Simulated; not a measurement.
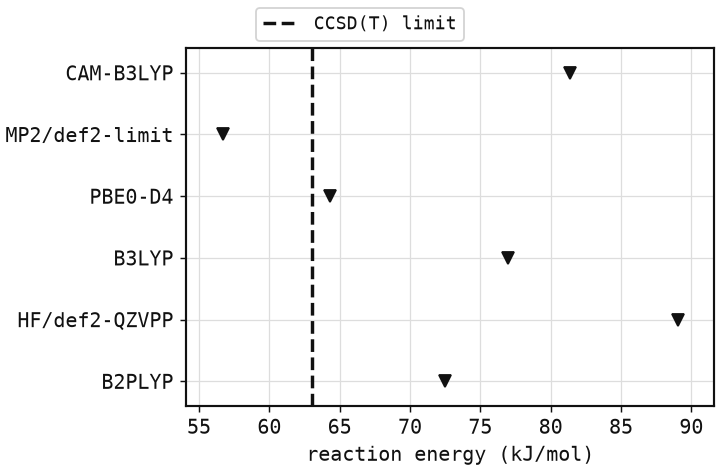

Electronic reaction energy of BNH₄O₂ (NB(O)O) + H₂Se ([SeH2]) → BNH₄SeO (NB(O)[SeH]) + H₂O (O) (SMILES in brackets) at several levels (functionals in def2-TZVPP unless a basis is named), isolated molecules at PBE0-D4 triple-zeta geometries, minima by their frequencies, no zero-point or thermal terms. The line is frozen-core CCSD(T) at the basis limit (MP2 extrapolated from triple and quadruple zeta, plus CCSD(T) less MP2 in a smaller set). B2PLYP holds a correlation term that converges slowly with the basis, so part of the distance to the limit is basis error. No dispersion term is added to CAM-B3LYP, B3LYP and B2PLYP. The limit lies 4.6 kJ/mol from CCSD(T)/def2-TZVPP, so the line itself is uncertain by a part of that.

> Which level comes closest to the line (CCSD(T) limit), and which misses most?

Closest PBE0-D4 (64.3 kJ/mol), against 63.0 kJ/mol; farthest HF/def2-QZVPP (89.1 kJ/mol).

> What do zero-point energy and temperature add?

Zero-point change 3.1 kJ/mol; at 298.15 K and 1 bar the CCSD(T) limit plus thermal terms gives an enthalpy of reaction of 68.0 and a free energy of 68.3 kJ/mol (harmonic PBE0-D4 modes, ideal gas).

Caveats: no scalar relativity up to krypton; outer-core shells are correlated without core-valence functions, which makes the correlated values less sure.
